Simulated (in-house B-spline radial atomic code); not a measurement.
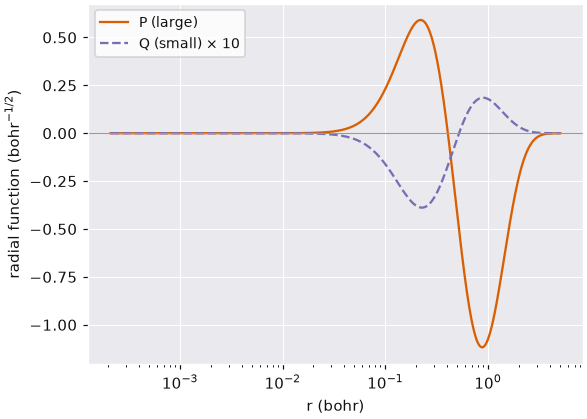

System: the Am¹¹⁺ ion, configuration [Xe] 4f14 5d9 5f3 6s2 6p2 (5d3/2: 3, 5d5/2: 6, 5f5/2: 1.2857, 5f7/2: 1.7143, 6p1/2: 0.6667, 6p3/2: 1.3333). The calculation used an in-house B-spline radial code at this level: Dirac-Hartree-Fock, average of configuration, Fermi nucleus, basis-set limit.

The plot shows the large and small radial components of the 5f7/2 spinor.

Q: What does the plot show?

Answer: The spinor has κ = −4: the large component has l = 3 and 1 radial node (r = 0.408 bohr), the small one has l = 4. The small component carries 0.055 % of the norm; ⟨r⟩ = 1.00 bohr and the eigenvalue is −175.1 eV.

Cost: the calculation behind this needed 1.4 s of wall time on one thread (processor not recorded).
